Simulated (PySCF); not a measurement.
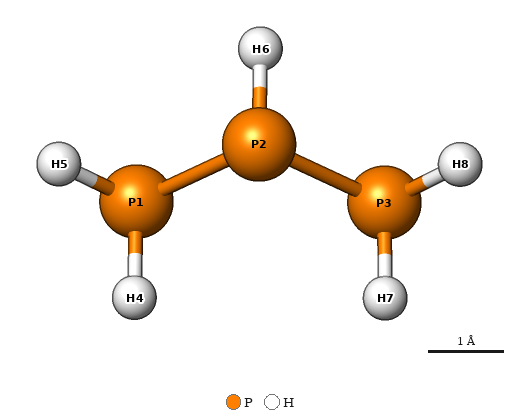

Fig. 1: The structure (ball-and-stick view, seen on its broad side; atoms are numbered from 1 in the order of the input). Bond lengths as drawn: H–P 1.43 Å and P–P 2.25 Å.

## P3H5: NMR shielding calculation

P3H5, SMILES PPP, computed with GIAO PBE0/pcSseg-1 NMR shielding, non-relativistic, IEF-PCM dichloromethane (PySCF 2.14.0).

The geometry comes from this level: PBE0-D3(BJ)/def2-SVP. It belongs to a series of runs on one base structure; here: solvent dichloromethane. Figures and captions count atoms from 1; the log counts them from 0 in places.

## What the program printed
```
coarse grid: 7976 points
cycle   1  E = -1026.5991054516  dE = -9.621e-02  |g| = 1.231e-01  |ddm| = 2.486e+00
cycle   2  E = -1026.6019487285  dE = -2.843e-03  |g| = 4.288e-02  |ddm| = 2.231e-01
cycle   3  E = -1026.6023164157  dE = -3.677e-04  |g| = 2.056e-02  |ddm| = 8.153e-02
cycle   4  E = -1026.6024348837  dE = -1.185e-04  |g| = 3.721e-03  |ddm| = 3.436e-02
cycle   5  E = -1026.6024391226  dE = -4.239e-06  |g| = 9.287e-04  |ddm| = 7.153e-03
final grid: 62640 points
cycle   6  E = -1026.6208772183  dE = -1.256e-05  |g| = 2.597e-03  |ddm| = 2.329e-02
cycle   7  E = -1026.6208779506  dE = -7.323e-07  |g| = 2.208e-03  |ddm| = 7.891e-03
cycle   8  E = -1026.6208792069  dE = -1.256e-06  |g| = 1.502e-04  |ddm| = 3.487e-03
cycle   9  E = -1026.6208792132  dE = -6.225e-09  |g| = 5.612e-05  |ddm| = 2.812e-04
cycle  10  E = -1026.6208792141  dE = -9.634e-10  |g| = 1.670e-05  |ddm| = 1.046e-04
```

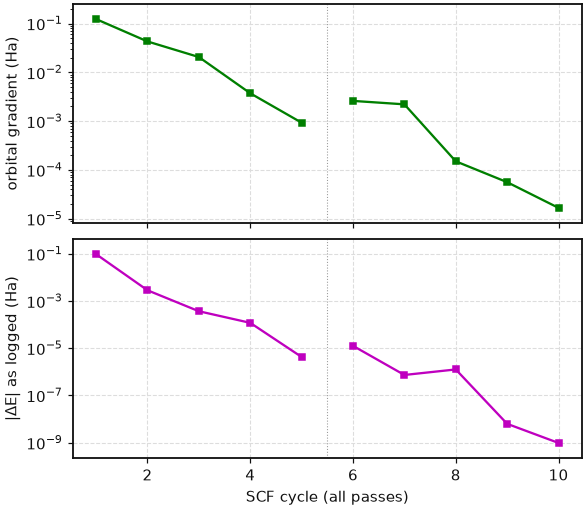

Fig. 2: Convergence of the self-consistent field: orbital gradient and size of the energy change against the SCF cycle. The dotted line marks the change from a coarse to the final integration grid. The first 5 cycles use a coarse grid, the final grid takes over at cycle 6, and the field converges after 10 cycles in all.

```
converged SCF energy = -1026.6208792141

GIAO shielding tensors (ppm)
atom      isotropic    diamagn.    paramagn.     s11        s22        s33       span
  0 P      518.694     965.729    -447.034    448.566    530.079    577.437    128.871
  1 P      475.576     966.318    -490.742    392.419    481.868    552.443    160.024
  2 P      518.615     965.749    -447.134    448.669    529.967    577.208    128.539
  3 H       28.631      28.847      -0.217     23.597     26.559     35.735     12.138
  4 H       28.052      28.369      -0.317     22.655     25.377     36.124     13.468
  5 H       28.172      29.234      -1.063     23.489     25.944     35.082     11.593
  6 H       28.621      28.856      -0.235     23.583     26.525     35.753     12.170
  7 H       28.045      28.378      -0.333     22.661     25.374     36.101     13.440
```

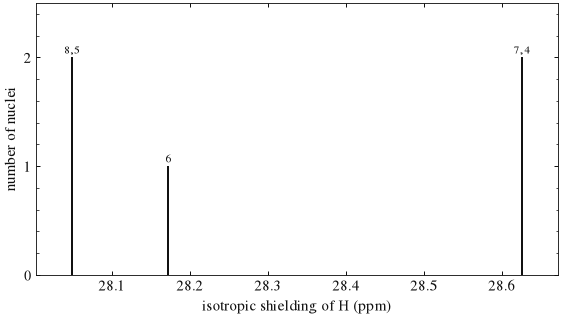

Fig. 3: Isotropic shieldings of the hydrogen nuclei in this fixed geometry, labelled by atom number; shielding grows to the right, so chemical shift grows to the left. The least shielded is H8 (28.0 ppm), the most shielded H4 (28.6 ppm).

This output came from the following input.

## Input file
```
{"job": {"kind": "nmr", "xc": "PBE0", "basis": "pcSseg-1", "solvent": "dichloromethane", "pop": false}, "charge": 0, "multiplicity": 1}
P      1.698040    -0.176321    -0.175661
P     -0.012299    -0.500508     1.245498
P     -1.607450    -0.356282    -0.329040
H      1.626795     1.248307    -0.061822
H      2.682396    -0.263310     0.858867
H      0.070036    -1.924960     1.120899
H     -1.717855     1.064619    -0.201568
H     -2.666499    -0.576398     0.607396
```

The first line tells a small driver script what to run in PySCF; the rest is the geometry in Å.

Command:
```bash
OMP_NUM_THREADS=1 python <driver script> task.json out
```

## Results in brief

| quantity | value |
| --- | --- |
| outcome | converged |
| total energy | −1026.620879 hartree |
| HOMO | −6.58 eV |
| LUMO | −0.23 eV |
| dipole moment | 1.17 D |
| isotropic shielding, P | 475.6 to 518.7 ppm |
| isotropic shielding, H | 28.0 to 28.6 ppm |
| hardware | 1 CPU thread, shared host |
| wall time | 3.6 s |
| peak memory | 0.49 GiB |

Hardware: one thread of Intel Xeon 6975P-C. The machine was shared with other jobs.
